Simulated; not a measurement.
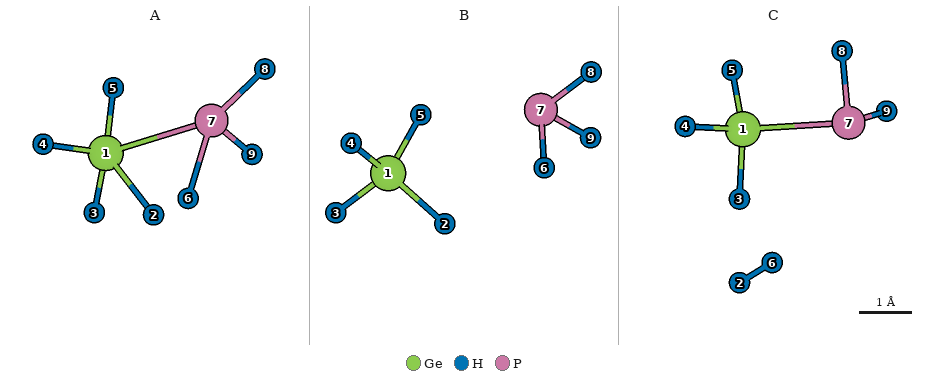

Three geometries of GePH7: a saddle point and the two minima that it joins, in shuffled order. A ball-and-stick model, seen at a tilt. Sticks join atoms that are closer than about 1.2 times the sum of their covalent radii (a little more with hydrogen).

Stationary points at PBE0-D4/def2-TZVP, single-point energies with CCSD(T)/CBS, RPA@PBE, B97M-V, CAM-B3LYP-D4 (def2-TZVPP where no basis is named). The energies are electronic, without zero-point or thermal terms, and both ends are the minima reached downhill from the saddle, with any fragments still in contact. CCSD(T)/CBS stands for a frozen-core estimate: MP2 correlation extrapolated from def2-TZVPP and def2-QZVPP, CCSD(T) minus MP2 from the smaller set.

Question: Identify the saddle point and describe the reaction.

Answer: Frame A is the saddle point. Counted by bonded pieces, B holds GeH₄ + PH₃ and C holds GePH₅ + H₂. From B over the saddle to C, bonds form: Ge1–P7 (3.85 → 2.61 → 2.32 Å), H2–H6 (3.38 → 1.07 → 0.75 Å). Bonds break: Ge1–H2 (1.54 → 1.87 → 3.70 Å), H6–P7 (1.42 → 1.62 → 3.31 Å). The saddle has one imaginary mode, 1489i cm⁻¹. With CCSD(T)/CBS the barrier is 64.2 kcal/mol from B and 64.5 kcal/mol from C, and C lies 0.3 kcal/mol below B.

```csv
level,barrier from B (kcal/mol),barrier from C (kcal/mol),C less B (kcal/mol)
CCSD(T)/CBS,64.2,64.5,−0.3
RPA@PBE,65.2,64.0,1.2
B97M-V,58.8,57.4,1.4
CAM-B3LYP-D4,65.6,63.7,1.9
```

Against CCSD(T)/CBS, RPA@PBE comes closest on the barrier from B (+1.0 kcal/mol) and B97M-V misses most (−5.4 kcal/mol).

Limits of the set-up: the start holds two separate molecules, 3.3 Å apart at their closest, whose relative position is a soft coordinate.

Run times: 12 of the runs behind this (inputs of 9 atoms) needed 2.9 to 86 s of wall time each (median 6.8 s), on 2 threads of Arm Neoverse V1. Among them: CAM-B3LYP-D4/def2-TZVPP (3 runs), 2.9 to 3.4 s each; B97M-V/def2-TZVPP (3 runs), 9.5 to 10 s each; PBE0-D4/def2-TZVP vibrational analysis (3 runs), 78 to 86 s each. Launch command: `dft run in.yaml --threads 2 --pin off --events-out ev --progress --plain --max-ram 4352MiB`. This isn't a like-for-like benchmark. The hosts were shared, so the times are rough. The program was a development build.
